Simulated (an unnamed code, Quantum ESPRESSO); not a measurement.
The system is LaSb (invented, zincblende type), space group F-43m.

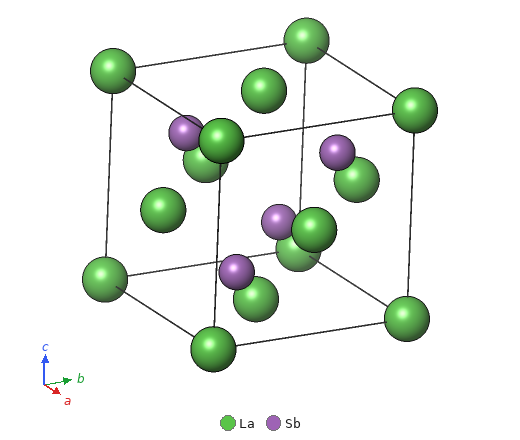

The structure (lanthanum green, antimony purple). Some periodic images of atoms are drawn too.

```
La Sb
1.0
     0.00000    3.63967    3.63967
     3.63967    0.00000    3.63967
     3.63967    3.63967    0.00000
La Sb
1 1
Direct
  0.00000 0.00000 0.00000
  0.25000 0.25000 0.25000
```

Computed with the unnamed code: DFT PBE, scalar-relativistic, plane waves, PAW. Settings: cutoff 420 eV, 6×6×6 k-mesh, fixed occupations. Semilocal functionals usually give gaps that are too small, and light masses that are too light along with them. Spin–orbit coupling is left out, which can shift and split bands of the heavier elements. The structure was built on a prototype and is not known to exist; its stability against other structures was not tested.

Q: Predict the ε₀ (ions relaxed, fixed cell).

Cubic symmetry reduces a second-rank tensor to one number. Polar modes add to the electronic screening, so the static value lies above ε∞ (8.34 on average), here by 4.20. The ε₀ (ions relaxed, fixed cell) is isotropic, 12.55.

ε₀ (ions relaxed, fixed cell):

```
12.55  0.00  0.00
 0.00 12.55  0.00
 0.00  0.00 12.55
```

Wall times in the study that this comes from, which may hold more runs than are used here (PBE, LaSb, 2 atoms), on shared hosts:

| program | run | k-mesh | cutoff | dense mesh | hardware | runs | wall time |
| --- | --- | --- | --- | --- | --- | --- | --- |
| unnamed code | SCF | 4×4×4 to 6×6×6 | 420 eV | – | 4 threads of Arm Neoverse V1 | 2 | 0.64 to 1.2 s each |
| unnamed code | SCF, dense-mesh levels and bands, from a saved state | 6×6×6 | 420 eV | 16×16×16 | 4 threads of Arm Neoverse V1 | 1 | 6.5 s |
| unnamed code | SCF and states at listed k-points, from a saved state | 6×6×6 | 420 eV | – | 4 threads of Arm Neoverse V1 | 3 | 2.3 to 8.1 s each |
| unnamed code | SCF and states at listed k-points | 6×6×6 | 420 eV | – | 4 threads of Arm Neoverse V1 | 4 | 1.8 to 2.7 s each |
| unnamed code | relaxation of atoms and states at listed k-points | 6×6×6 | 420 eV | – | 4 threads of Arm Neoverse V1 | 2 | 7.3 to 7.4 s each |
| unnamed code | DFPT phonons | 6×6×6 | 420 eV | – | 4 threads of Arm Neoverse V1 | 1 | 24 s |

Each time is that of one step. Some steps read the files of earlier runs, which need not all be listed here.

[Launcher and loader lines and one remark on files are left out of these logs.]

[Logs are printed without paths, hosts, clocks, repeated set-up lines and the standing remarks that a program may print on its own settings, such as how far it seeks lower states.]

[Hosts, paths, dates, database ids (printed as entryN), source tags and the programs' standing remarks are cut or masked in the printed files.]

[This study's Quantum ESPRESSO runs used version 7.5.]
